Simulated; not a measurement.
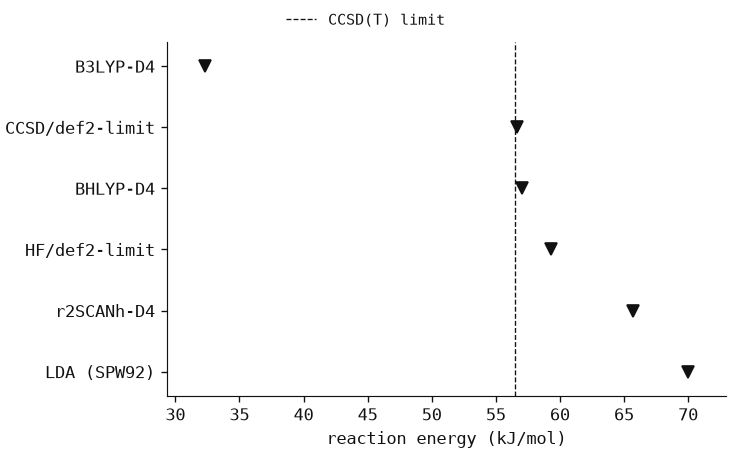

Electronic reaction energy of GeNH₃Cl₂ ([NH2][GeH]([Cl])[Cl]) → GeCl₂ ([Cl][Ge][Cl]) [singlet] + NH₃ (N) (SMILES in brackets) at several levels (functionals in def2-TZVPP unless a basis is named), isolated molecules at PBE0-D4 triple-zeta geometries, minima by their frequencies, no zero-point or thermal terms. The line is frozen-core CCSD(T) at the basis limit (MP2 extrapolated from triple and quadruple zeta, plus CCSD(T) less MP2 in a smaller set). The limit lies 16.4 kJ/mol from CCSD(T)/def2-TZVPP, so the line itself is uncertain by a part of that.

**What range do the values span, the line included?**

From 32.3 kJ/mol (B3LYP-D4) to 70.0 kJ/mol (LDA (SPW92)).

**Give the values.**

| level | kJ/mol | less CCSD(T) limit |
| --- | --- | --- |
| B3LYP-D4 | 32.3 | −24.2 |
| CCSD/def2-limit | 56.6 | 0.1 |
| BHLYP-D4 | 57.1 | 0.5 |
| HF/def2-limit | 59.3 | 2.8 |
| r2SCANh-D4 | 65.7 | 9.2 |
| LDA (SPW92) | 70.0 | 13.4 |
| CCSD(T) limit | 56.5 | 0.0 |

Caveats: no scalar relativity up to krypton; outer-core shells are correlated without core-valence functions, which makes the correlated values less sure.
